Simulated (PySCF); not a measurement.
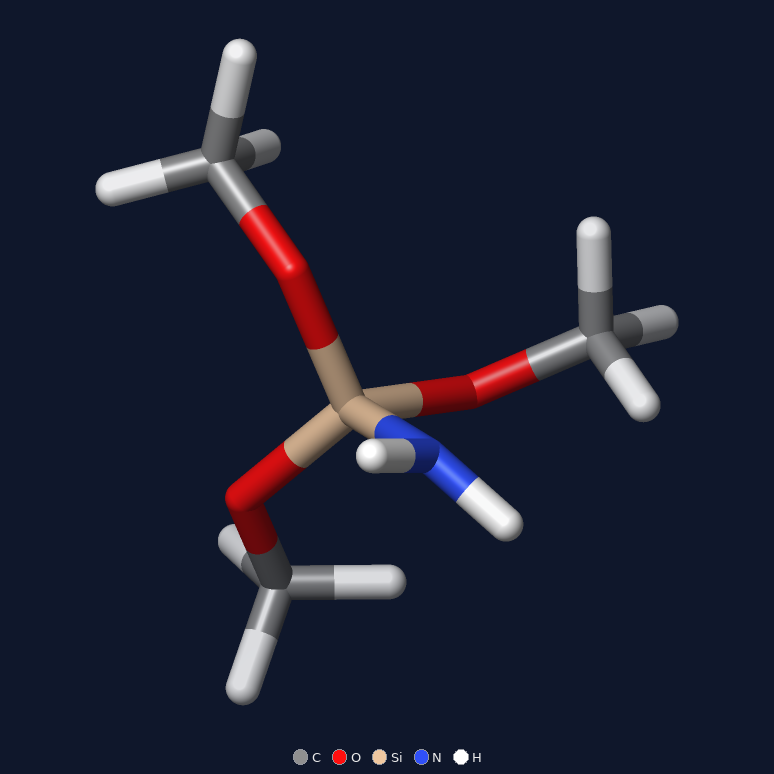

Geometry: a frame of a GFN2-xTB molecular-dynamics simulation, not a minimum. Properties computed with PBE0/pcSseg-1, gas phase (PySCF 2.14.0).

Computed properties:

The species is C₃H₁₁NO₃Si (`CO[Si](N)(OC)OC`).
- dipole moment: 1.07 D
- HOMO energy (Kohn–Sham orbital): −6.77 eV
- LUMO energy (Kohn–Sham orbital): 0.94 eV
- HOMO–LUMO gap: 7.71 eV

Run time: the PBE0/pcSseg-1 NMR shielding run behind this (19 atoms in its input) took 85 s on one thread (processor not recorded).
